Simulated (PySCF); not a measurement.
# Nb²⁺: atomic calculation

- system: Nb²⁺, configuration 1s2 2s2 2p6 3s2 3p6 3d10 4s2 4p6 4d3, multiplicity 4.
- method: unrestricted LDA, aug-cc-pVTZ-PP with ECP28, scalar-relativistic core potential (PySCF)

## The input
```python
from pyscf import gto, scf, dft, mp, cc
mol = gto.M(atom="Nb 0 0 0", charge=2, spin=3, symmetry="D2h",
            basis="aug-cc-pVTZ-PP",
            ecp="aug-cc-pVTZ-PP")
mf = dft.UKS(mol, xc="LDA,VWN")
mf.irrep_nelec = {'Ag': (1, 1), 'B1g': (1, 0), 'B2g': (1, 0), 'B3g': (1, 0), 'B1u': (1, 1), 'B2u': (1, 1), 'B3u': (1, 1)}
mf.kernel()
```

The script is an equivalent of what the driver set up; the driver started from orbitals of its own, so the log can be shorter than this script's would be, and it computed the properties (radii, ⟨L²⟩, response) afterwards. It held the occupations shell by shell, which the script's counts by irreducible representation don't always enforce.

## Output (extracts)
```
damping factor = 0
level_shift factor = 0
DIIS = <class 'pyscf.scf.diis.CDIIS'>
diis_start_cycle = 1
diis_space = 10
diis_damp = 0
SCF conv_tol = 1e-09
SCF conv_tol_grad = None
number electrons alpha = 7  beta = 4
XC functionals = LDA,VWN
    P. A. M. Dirac.,  Math. Proc. Cambridge Philos. Soc. 26, 376 (1930)
    F. Bloch.,  Z. Phys. 57, 545 (1929)
    S. H. Vosko, L. Wilk, and M. Nusair.,  Can. J. Phys. 58, 1200 (1980)
cycle= 1 E= -55.683498920886  delta_E= -0.00231  |g|= 0.0262  |ddm|= 0.169
cycle= 2 E= -55.6836480305492  delta_E= -0.000149  |g|= 0.0182  |ddm|= 0.0997
cycle= 3 E= -55.6837707080719  delta_E= -0.000123  |g|= 0.000196  |ddm|= 0.0469
cycle= 4 E= -55.6837707242125  delta_E= -1.61e-08  |g|= 1.43e-05  |ddm|= 0.000573
cycle= 5 E= -55.6837707243036  delta_E= -9.12e-11  |g|= 2.19e-07  |ddm|= 3.37e-05
converged SCF energy = -55.6837707243036  <S^2> = 3.7502439  2S+1 = 4.000122
```

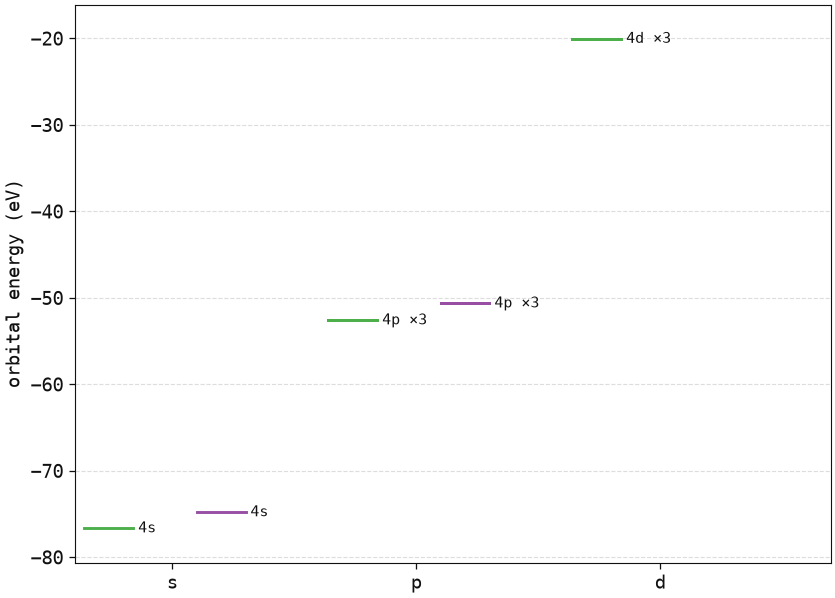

Orbital energies of the mean field, from the top down to −76.7 eV, by angular momentum, α spin at the left of each column and β at the right; ×n counts the orbitals under one label. The highest filled orbital is 4d α at −20.1 eV, the lowest empty one d α at −19.7 eV.

## Results in brief

| quantity | value |
| --- | --- |
| outcome | converged |
| total energy (valence electrons, under a core potential) | −55.683771 hartree |
| ⟨S²⟩ | 3.750 |
| ⟨L²⟩ | 12.00 |
| SCF iterations | 5 |
| hardware | 1 CPU thread, shared host |
| CPU time | 0.55 s (integrals apart) |
